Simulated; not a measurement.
A series of calculations on CH5Al and related structures

## 1. Relaxation

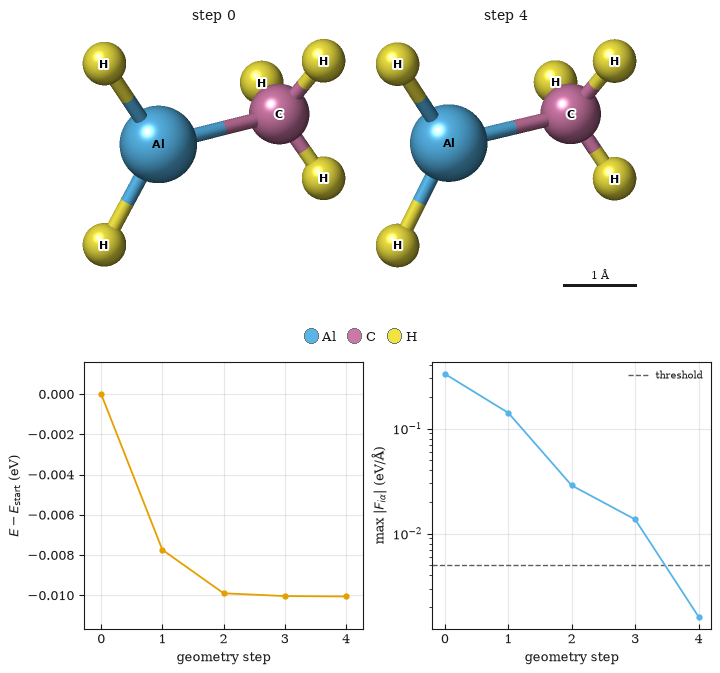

First and last geometry of a relaxation of CH₅Al, with the history of the run. A ball-and-stick model, seen at a tilt.

All numbers below come from RKS PBE0-D4/def2-TZVP. Settings: force threshold 0.005 eV/Å; at most 200 steps.

**Did the run converge, and what did it change?**

It converged. Over 4 geometry steps the energy falls by 0.010 eV. Largest force component: 0.33 eV/Å at the start, 0.0016 eV/Å at the end. The largest move after the best rigid fit is that of the Al atom, 0.051 Å. By element the largest moves are Al 0.051 Å, H 0.029 Å, C 0.010 Å. Near-neighbour distances that change, for instance: Al–C 1.958 → 1.950 Å. Cost: 6 s on 2 threads of Arm Neoverse V1, with other jobs on the host.

## 2. Relaxation

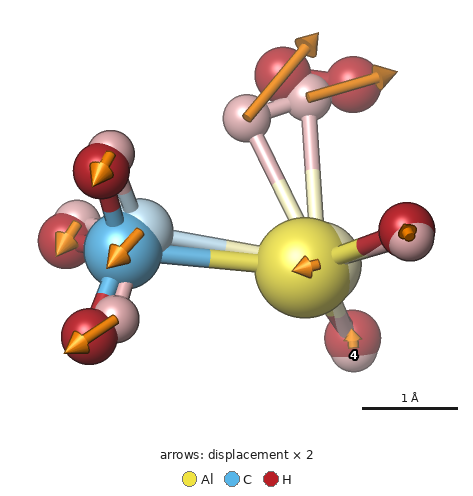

This is a relaxation of CH$_{7}$Al (started from a transition state, displaced along its imaginary mode). The starting structure is drawn faded, the final one solid; orange arrows show the displacements, magnified 2 times. The two geometries are superimposed by the best rigid fit.

The picture is a ball-and-stick view, seen at a tilt.

Theory: RKS PBE0-D4/def2-TZVP. Settings: force threshold 0.005 eV/Å; at most 200 steps.

Q: What did the optimiser do to the structure, and how much energy did it gain?

A: The atom that moves furthest after the best rigid fit is an H atom (0.67 Å). By element the largest moves are H 0.67 Å, C 0.30 Å, Al 0.16 Å. Among the contacts that change: Al–H 1.794 → 2.228 Å, Al–H 1.925 → 2.240 Å, H–H 0.723 → 0.756 Å, Al–C 1.932 → 1.958 Å. Bond angles that change, for instance: Al–C–H 98.7° → 109.0°, H–Al–H 125.4° → 118.5°, Al–C–H 118.7° → 112.9°. Over 9 accepted moves (13 points after the start) the energy falls by 60.9 kJ/mol. The largest force component goes from 2.1 to 0.0011 eV/Å. The line search rejected the trial steps at points 4, 6, 12 of the run, counted from 0. 1 step only repeated the SCF at the same geometry. The forces were under the threshold at step 11 (counted from 0), but the run went on from there. The run took 19 s on 2 threads of Arm Neoverse V1, with other jobs on the host.

## 3. Reaction

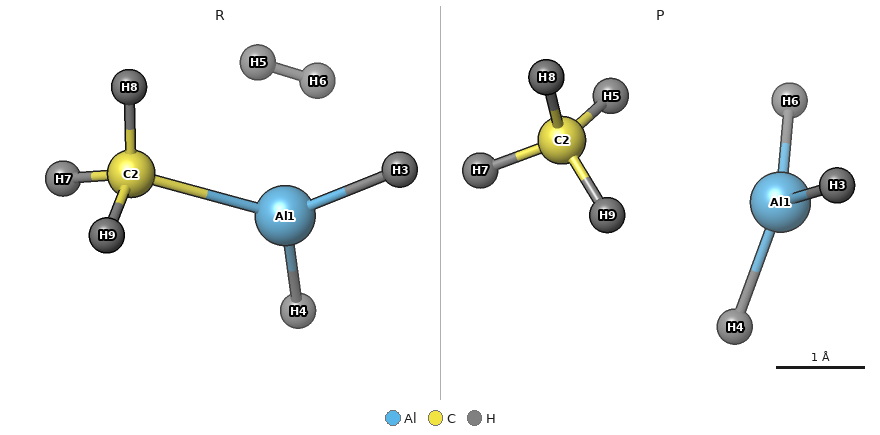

Reactant (R) and product (P) of one elementary step of CH$_{7}$Al. The picture is a ball-and-stick view, seen from a free direction.

Stationary points at PBE0-D4/def2-TZVP, single-point energies with CCSD(T)/CBS, wB97M-V, B2PLYP, RPA@PBE (def2-TZVPP where no basis is named). The energies are electronic, without zero-point or thermal terms, and both ends are the relaxed geometries reached downhill from the saddle, with any fragments still in contact. CCSD(T)/CBS stands for a frozen-core estimate: MP2 correlation extrapolated from def2-TZVPP and def2-QZVPP, CCSD(T) minus MP2 from the smaller set.

R:
```xyz
9

Al   -0.5353   -0.1950   -0.7184
C     0.4827   -0.7752    0.8499
H     0.1261   -0.2260   -2.1651
H    -2.0932    0.1060   -0.6019
H     0.1833    1.8292   -0.1272
H    -0.2171    2.0220   -0.7389
H     0.1109   -0.3412    1.7820
H     1.5507   -0.5565    0.7678
H     0.3918   -1.8631    0.9519
```

P:
```xyz
9

Al   -0.7954    0.4274   -1.2210
C     0.6585   -0.3579    1.0118
H     0.0875   -0.4831   -2.1752
H    -2.1407   -0.1425   -0.6011
H     0.5468    0.6688    0.6370
H    -0.4676    1.9768   -1.0922
H     0.2574   -0.3849    2.0233
H     1.7203   -0.5971    1.0041
H     0.1331   -1.1073    0.4132
```

> What is the transition state like, and how high is the barrier?

Counted by bonded pieces, R holds CH₅Al + H₂ and P holds AlH₃ + CH₄. From R over the saddle to P, bonds form: Al1–H6 (2.24 → 1.73 → 1.59 Å), C2–H5 (2.80 → 1.48 → 1.10 Å). Bonds break: Al1–C2 (1.96 → 2.14 → 2.78 Å), H5–H6 (0.76 → 1.06 → 2.39 Å). The saddle has one imaginary mode, 1336i cm⁻¹. The end R keeps a soft imaginary mode of 137i cm⁻¹, so it isn't quite a minimum. The end P keeps a soft imaginary mode of 56i cm⁻¹, so it isn't quite a minimum. With CCSD(T)/CBS the barrier is 117.7 kJ/mol from R and 142.9 kJ/mol from P, and P lies 25.3 kJ/mol below R.

```csv
level,barrier from R (kJ/mol),barrier from P (kJ/mol),P less R (kJ/mol)
CCSD(T)/CBS,117.7,142.9,−25.3
wB97M-V,115.8,142.2,−26.4
B2PLYP,115.2,142.9,−27.8
RPA@PBE,117.4,147.5,−30.1
```

Against CCSD(T)/CBS, RPA@PBE comes closest on the barrier from R (−0.2 kJ/mol) and B2PLYP misses most (−2.5 kJ/mol).

Saddle geometry:

```xyz
9

Al   -0.6415    0.1016   -0.9303
C     0.5046   -0.4077    0.8032
H     0.1358   -0.3529   -2.2251
H    -2.1778    0.0002   -0.5903
H     0.2698    0.9165    0.1833
H    -0.0784    1.6778   -0.4736
H     0.1370   -0.1307    1.7929
H     1.5932   -0.3373    0.7782
H     0.2572   -1.4675    0.6618
```

The saddle point in the same view, with dashed sticks for the bonds that form or break:

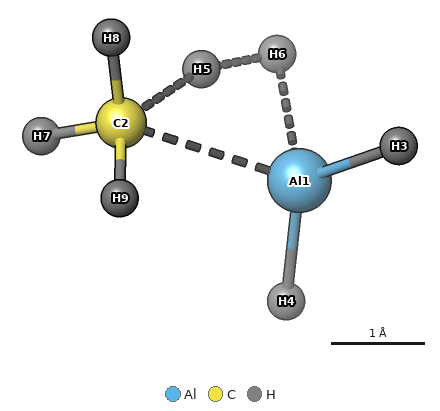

Limits of the set-up: the start holds two separate molecules, 2.2 Å apart at their closest, whose relative position is a soft coordinate.

## 4. Path

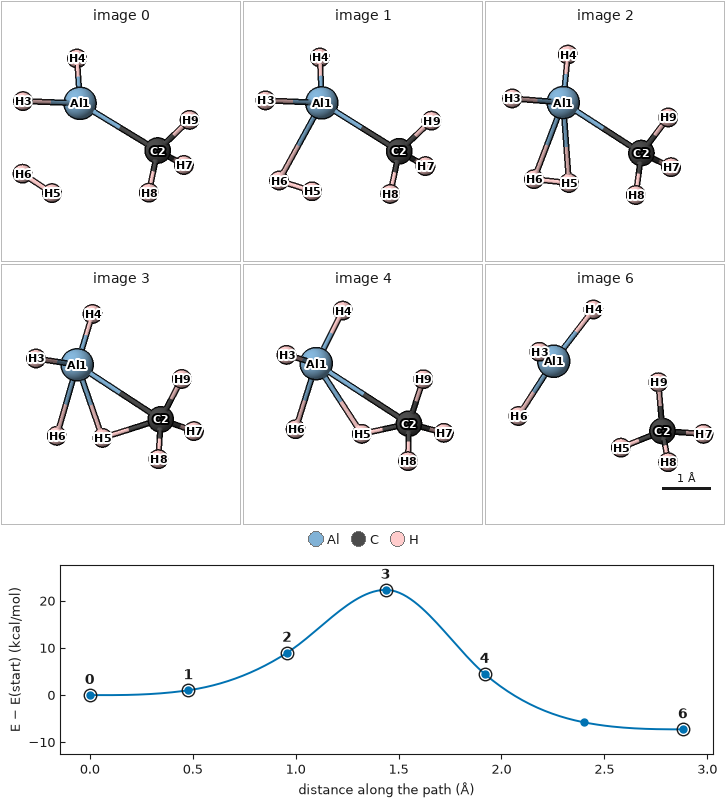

NEB run on CH₇Al, made up of CH$_{5}$Al and H2. Images are numbered from 0 (start) to 6 (end). Style: ball-and-stick. Shown at a tilt.

These are results of RKS PBE0-D4/def2-SVP, not measurements.

Input file:
```yaml
crystal:
  periodic: [false, false, false]
  atoms:
    - {symbol: Al, position_ang: [-0.535490, -0.191802, -0.719187]}
    - {symbol: C, position_ang: [0.480760, -0.778712, 0.847836]}
    - {symbol: H, position_ang: [0.126304, -0.219952, -2.165733]}
    - {symbol: H, position_ang: [-2.092787, 0.112150, -0.602223]}
    - {symbol: H, position_ang: [0.187241, 1.829129, -0.121838]}
    - {symbol: H, position_ang: [-0.212559, 2.024576, -0.733082]}
    - {symbol: H, position_ang: [0.109626, -0.346611, 1.780984]}
    - {symbol: H, position_ang: [1.549245, -0.561983, 0.766667]}
    - {symbol: H, position_ang: [0.387560, -1.866695, 0.946575]}
basis:
  gaussian: {orbitals: def2-SVP}
hamiltonian: {xc: pbe0, dispersion: d4}
neb:
  images: 5
  climbing: true
  max_iterations: 40
  initial_path: idpp
  final_atoms:
    - {symbol: Al, position_ang: [-0.792962, 0.436110, -1.219499]}
    - {symbol: C, position_ang: [0.656454, -0.365131, 1.010603]}
    - {symbol: H, position_ang: [0.087820, -0.472433, -2.177472]}
    - {symbol: H, position_ang: [-2.140643, -0.132510, -0.603621]}
    - {symbol: H, position_ang: [0.548459, 0.663845, 0.640864]}
    - {symbol: H, position_ang: [-0.460178, 1.983741, -1.082665]}
    - {symbol: H, position_ang: [0.254382, -0.395910, 2.021518]}
    - {symbol: H, position_ang: [1.717432, -0.607808, 1.002557]}
    - {symbol: H, position_ang: [0.129136, -1.109803, 0.407715]}
```

Command:
```bash
dft run in.yaml --threads 2 --pin off --events-out ev --progress --plain --max-ram 4352MiB
```

Q: Describe the mechanism and the energy profile.

A: Forward barrier 22.3 kcal/mol, backward barrier 29.6 kcal/mol, with image 3 at the top; the reaction energy is −7.3 kcal/mol. Breaking: Al1–C2 (1.96 → 2.14 at the top → 2.78 Å), H5–H6 (0.76 → 1.07 at the top → 2.39 Å). Forming: Al1–H6 (2.24 → 1.74 at the top → 1.59 Å), C2–H5 (2.80 → 1.49 at the top → 1.10 Å). The band converged in 9 iterations. The largest component of the band force went from 2.6 to 0.023 eV/Å. The climbing image converged on the top of the path. The largest force component is 0.34 eV/Å at the start and 0.30 eV/Å at the end; unless such forces sit on atoms held in place, that end is no minimum, and the barrier measured from it can be far off.

Limits of the set-up: the start holds two separate molecules, 2.2 Å apart at their closest, whose relative position is a soft coordinate.

Cost: 66 s on 2 threads of Arm Neoverse V1 (shared host).
